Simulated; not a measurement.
C2H7BFGa

Input

```
crystal:
  periodic: [false, false, false]
  atoms:
    - {symbol: C, position_ang: [0.233131, 0.237632, 0.419390]}
    - {symbol: C, position_ang: [-0.038140, 3.717865, -0.632407]}
    - {symbol: B, position_ang: [0.873406, -0.413104, -0.806100]}
    - {symbol: F, position_ang: [2.235420, 2.521942, 1.184964]}
    - {symbol: Ga, position_ang: [0.774938, 2.161291, 0.246968]}
    - {symbol: H, position_ang: [0.293291, -0.431048, -1.868895]}
    - {symbol: H, position_ang: [1.999600, -0.850190, -0.760647]}
    - {symbol: H, position_ang: [0.647473, -0.035119, 1.401806]}
    - {symbol: H, position_ang: [-0.867538, 0.295032, 0.422060]}
    - {symbol: H, position_ang: [0.701362, 4.172864, -1.310129]}
    - {symbol: H, position_ang: [-0.938544, 3.453374, -1.204525]}
    - {symbol: H, position_ang: [-0.299321, 4.466167, 0.132280]}
basis:
  gaussian:
    orbitals: def2-SVPD
hamiltonian:
  xc: {name: PBE0}
output: {forces: true, orbitals: {seedname: orbitals}}
```

Run with:

```sh
dft run input.yaml --threads 2 --pin off --max-ram 5220MiB --events-out events.jsonl --progress --plain --runs-dir runs
```

Geometry: B3LYP/def2-SVP.

These are results of isolated molecule in a Gaussian basis; Kohn-Sham density functional theory, functional PBE0, not measurements.

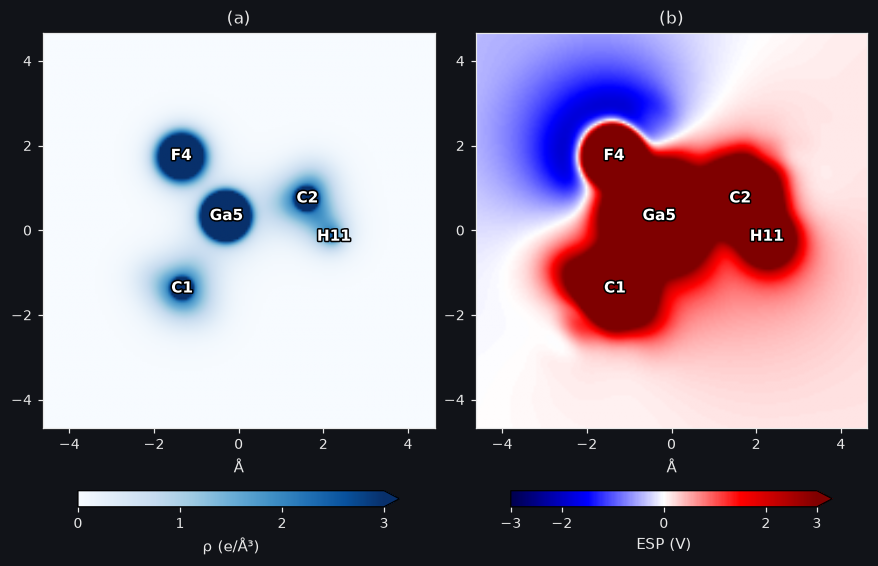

Figure 1. (a) electron density; (b) electrostatic potential on the plane of atoms C2, Ga5 and F4.

Interpret the plot.

Answer. The section cuts through C, F, Ga and H sites. Ga–F (1.77 Å): ρ at the midpoint is about 0.79 e/Å³. C–Ga (1.96 Å): ρ at the midpoint is about 0.79 e/Å³. C–H (1.10 Å): ρ is about 1.9 e/Å³ halfway. C–Ga (2.01 Å): ρ is about 0.69 e/Å³ halfway. In this plane, outside the dense part of the molecule, the potential is most negative (−1.9 V) near F4.

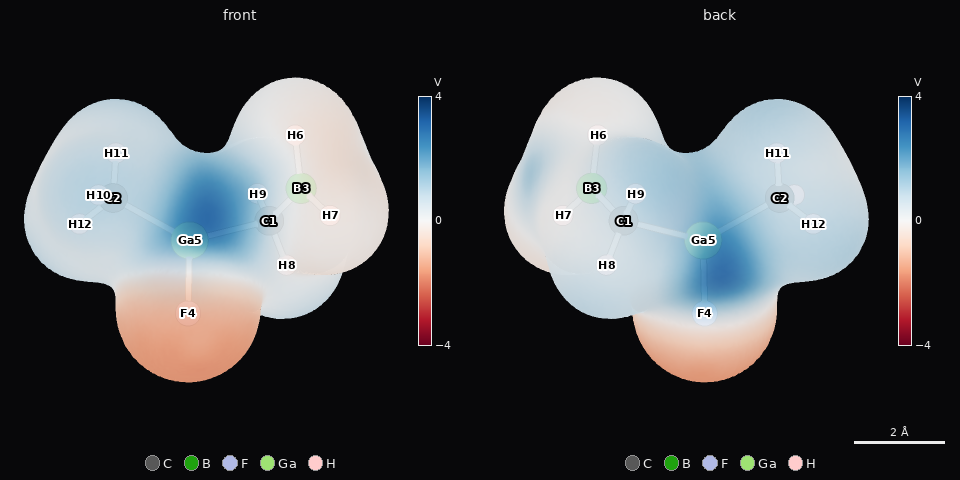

Figure 2. The electrostatic potential painted on the density surface at 0.002 e/bohr³, seen from the front and from behind; the colour scale runs from red (negative) to blue (positive).

Where is the surface potential most negative and most positive?

Answer. The most negative region (about −1.7 V) lies over F4, the most positive (about +3.0 V) over Ga5.

What dipole moment does the calculation give?

Answer. Its dipole moment is 2.87 D.

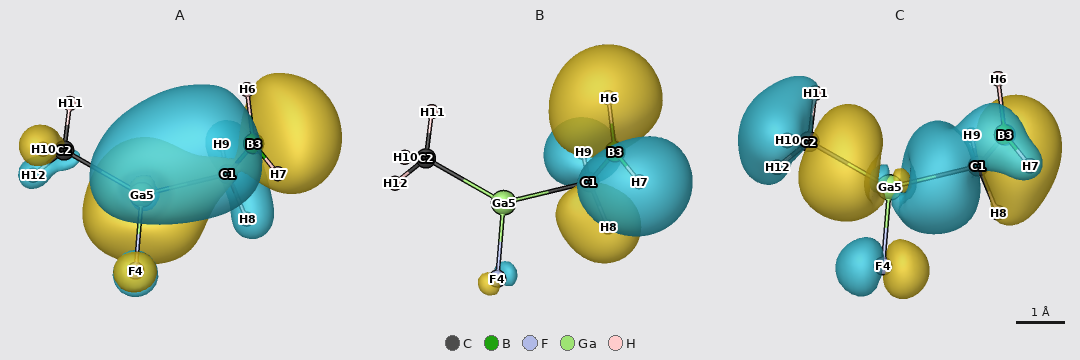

Figure 3. Three frontier orbitals at ±0.08 Å⁻³ᐟ² (yellow and cyan are the two phases), in no order.

Which picture is the HOMO−1, the HOMO and the LUMO?

Answer. B is the HOMO−1 (−9.05 eV). By Hirshfeld shares it lies mainly on B3 (about 35 %), H6 (about 25 %), H7 (about 25 %) and C1 (about 10 %). C is the HOMO (−8.33 eV). It lies mainly on C1 (about 30 %), C2 (about 25 %), Ga5 (about 20 %), B3 (about 10 %) and F4 (about 5 %). A is the LUMO (−1.84 eV). Its weight (Hirshfeld) is mainly on Ga5 (about 35 %), B3 (about 35 %) and C1 (about 10 %).

What is the HOMO–LUMO gap?

Answer. 6.49 eV between the orbital energies.

The run behind this (12 atoms in its input) took 4.2 s (wall time) on 2 threads of Intel Xeon 6975P-C (Granite Rapids). The host was shared, and the program was a development build.
